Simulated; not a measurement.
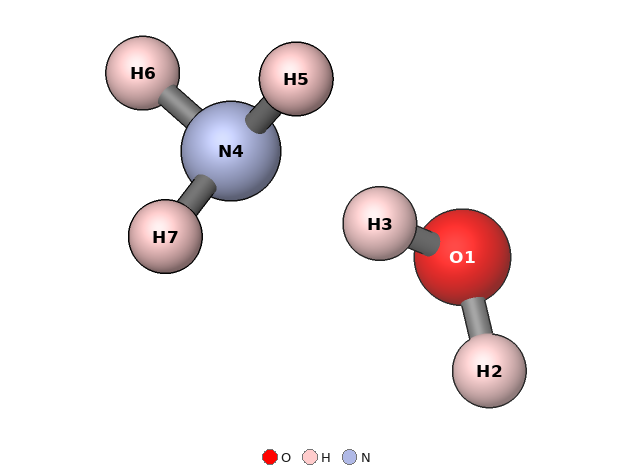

The atoms are numbered. The geometry was computed by an optimisation with PBE-D4/def2-SVP. No frequency run is at hand to confirm it as a minimum.

Estimate the angles H2–O1–H3, H5–N4–H6, H5–N4–H7, H6–N4–H7.

```csv
angle,degrees
H2–O1–H3,101.8
H5–N4–H6,105.7
H5–N4–H7,105.9
H6–N4–H7,105.8
```

Timing: the calculation behind this (7 atoms in its input) took 8 s on 2 threads (processor not recorded). The program was a development build.
